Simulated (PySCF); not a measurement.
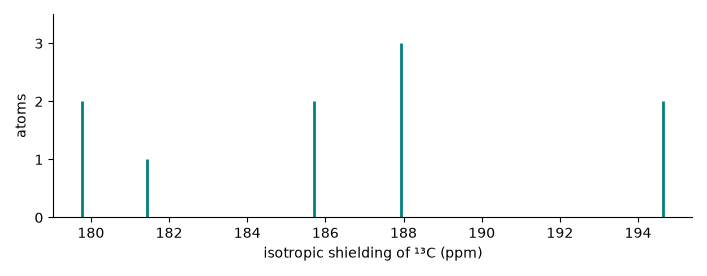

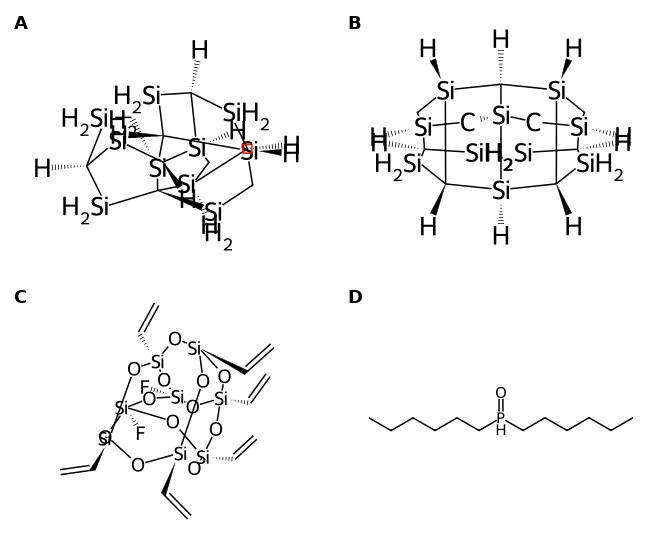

The sticks are computed shieldings of one of the molecules, for one fixed geometry (GFN2-xTB) without averaging over rotations. Low shielding means a high chemical shift. Method: GIAO KT3/pcSseg-1 NMR shielding, non-relativistic, gas phase (PySCF 2.14.0).

Question: Which molecule gives this pattern?

Answer: B, `C1[Si@H]2C[Si@@]34C[Si@H]5C[Si@H]6[C@@H]3[Si@@H]1[C@H]1[SiH2][C@@H]2[SiH2][C@@]42[SiH2][C@@H]5[SiH2][C@@H]6[Si@@H]12`. Its 10 C atoms give lines at 179.8 (2 atoms), 181.4, 185.7 (2 atoms), 187.9 (3 atoms), 194.7 (2 atoms) ppm.

The geometry is semi-empirical. Around P, Si such bond lengths and angles can be off by a tenth of an ångström or more and by several degrees, and values that hang on the shape move with them.

Timing: 4 timed runs behind this (KT3/pcSseg-1 NMR shielding; inputs of 41 to 52 atoms) needed 34 s to 2.1 min of wall time each, on 1 to 2 threads of Arm Neoverse N1 or Arm Neoverse V1. The hosts were shared with other jobs.
